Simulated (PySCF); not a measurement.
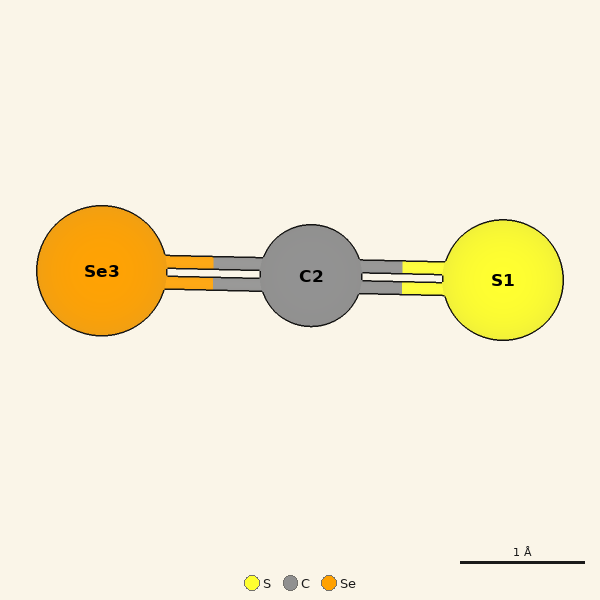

Atoms carry their numbers in the input. The computed structure is the end point of a PBE0-D3(BJ)/def2-SVP optimisation. No frequency run is at hand to confirm it as a minimum.

Which atoms are bonded, and how long are the bonds?

| bond | length (Å) | order |
| --- | --- | --- |
| S1–C2 | 1.553 | double |
| C2–Se3 | 1.694 | double |

The PBE0-D3(BJ)/def2-SVP geometry optimisation behind this (3 atoms in its input) took 3.8 s (wall time) on one thread of Arm Neoverse V2, with a peak memory of 0.29 GiB. The host was shared with other jobs, which can slow a run.
